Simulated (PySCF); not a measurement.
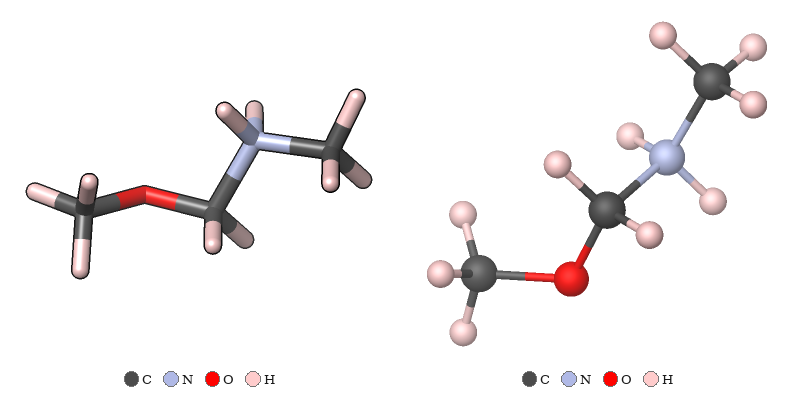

The same structure drawn twice, from different directions.

The species has charge +1 and is a spin singlet. Geometry: an image of a reaction path computed with GFN2-xTB, not a minimum.

Q: Which formula does it have?

A: C₃H₁₀NO⁺, 15 atoms: 3 carbon, 10 hydrogen, 1 nitrogen and 1 oxygen.

Q: Count the bonded pairs by element.

A: 8 C–H, 2 C–N, 2 C–O, 2 N–H.

Q: Name some functional groups or characteristic bonds that it holds.

A: Among them: ether.

Q: Describe its rings.

A: It has no ring.

Q: Give a SMILES string for it.

A: C[NH2+]COC

The PBE0/pcSseg-1 NMR shielding run behind this (15 atoms in its input) took 36 s of wall time on one thread (processor not recorded).
